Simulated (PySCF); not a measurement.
## Atomic calculation for Dy

Dy, configuration 1s2 2s2 2p6 3s2 3p6 3d10 4s2 4p6 4d10 4f9 5s2 5p6 6s2 6p1, multiplicity 7. Computed at this level: unrestricted PBE0, cc-pVDZ-X2C, spin-free X2C-1e, Gaussian nucleus (PySCF).

## Input
```python
from pyscf import gto, scf, dft, mp, cc
import basis_set_exchange as bse
mol = gto.M(atom="Dy 0 0 0", charge=0, spin=6, symmetry="D2h",
            basis=gto.basis.parse(bse.get_basis("cc-pVDZ-X2C", elements=["Dy"], fmt="nwchem")),
            nucmod="G")
mf = dft.UKS(mol, xc="PBE0").sfx2c1e()
mf.irrep_nelec = {'Ag': (10, 10), 'B1g': (2, 2), 'B2g': (2, 2), 'B3g': (2, 2), 'Au': (1, 0), 'B1u': (7, 4), 'B2u': (6, 6), 'B3u': (6, 4)}
mf.kernel()
```

The script is an equivalent of what the driver set up; the driver started from orbitals of its own, so the log can be shorter than this script's would be, and it computed the properties (radii, ⟨L²⟩, response) afterwards. It held the occupations shell by shell, which the script's counts by irreducible representation don't always enforce.

## Output (extracts)
```
damping factor = 0
level_shift factor = 0
DIIS = <class 'pyscf.scf.diis.CDIIS'>
diis_start_cycle = 1
diis_space = 10
diis_damp = 0
SCF conv_tol = 1e-09
SCF conv_tol_grad = None
number electrons alpha = 36  beta = 30
XC functionals = PBE0
    C. Adamo and V. Barone.,  J. Chem. Phys. 110, 6158 (1999)
    M. Ernzerhof and G. E. Scuseria.,  J. Chem. Phys. 110, 5029 (1999)
cycle= 1 E= -12156.3406414508  delta_E= -0.0136  |g|= 0.185  |ddm|= 0.665
cycle= 2 E= -12156.337802808  delta_E= 0.00284  |g|= 0.254  |ddm|= 0.291
cycle= 3 E= -12156.345998711  delta_E= -0.0082  |g|= 0.0121  |ddm|= 0.129
cycle= 4 E= -12156.3466398791  delta_E= -0.000641  |g|= 0.00607  |ddm|= 0.122
cycle= 5 E= -12156.3473579311  delta_E= -0.000718  |g|= 0.00383  |ddm|= 0.206
cycle= 6 E= -12156.3475297266  delta_E= -0.000172  |g|= 0.00139  |ddm|= 0.122
cycle= 7 E= -12156.3475557528  delta_E= -2.6e-05  |g|= 0.00103  |ddm|= 0.0339
cycle= 8 E= -12156.3475795921  delta_E= -2.38e-05  |g|= 0.000751  |ddm|= 0.038
cycle= 9 E= -12156.3475994956  delta_E= -1.99e-05  |g|= 0.00053  |ddm|= 0.0415
cycle= 10 E= -12156.3476084226  delta_E= -8.93e-06  |g|= 0.000205  |ddm|= 0.0346
cycle= 11 E= -12156.3476098859  delta_E= -1.46e-06  |g|= 5.79e-05  |ddm|= 0.0199
cycle= 12 E= -12156.3476098936  delta_E= -7.67e-09  |g|= 1.36e-05  |ddm|= 0.00162
cycle= 13 E= -12156.3476098944  delta_E= -7.8e-10  |g|= 3.68e-06  |ddm|= 0.00046
converged SCF energy = -12156.3476098944  <S^2> = 12.303798  2S+1 = 7.0862679
```

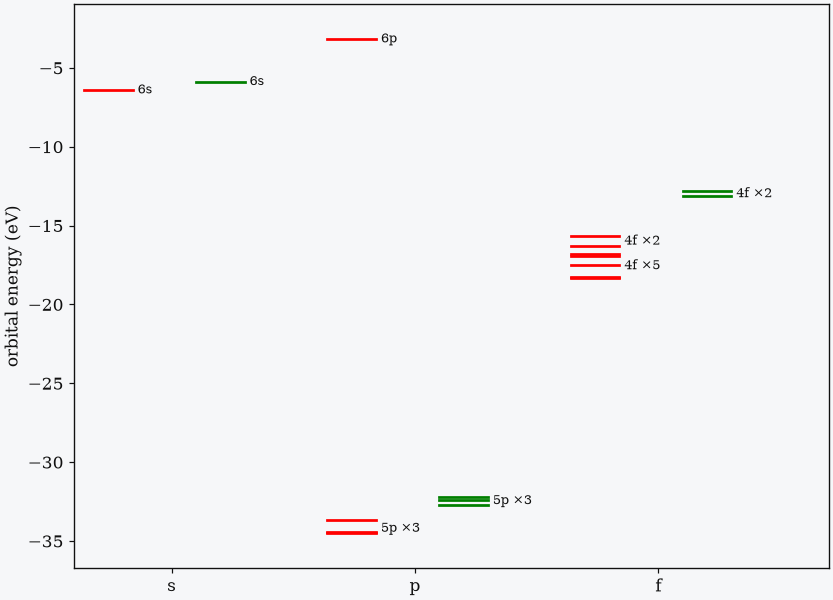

Fig. 1: Orbital energies of the mean field, from the top down to −34.5 eV, by angular momentum, α spin at the left of each column and β at the right; ×n counts the orbitals under one label. Empty levels that the record names by l alone aren't drawn. The highest filled orbital is 6p α at −3.17 eV, the lowest empty one f β at −5.71 eV.

## Results in brief

- outcome: converged
- total energy: −12156.3476 hartree
- ⟨S²⟩: 12.304
- ⟨L²⟩: 27.02
- SCF iterations: 13
- hardware: 1 CPU thread, shared host
- CPU time: 8 s (integrals apart)

## Remarks

The driver held the occupations shell by shell, and empty d levels lie below the filled 6p. This is not the ground configuration of the species. ⟨L²⟩ departs from that of the intended term, so the determinant mixes terms.
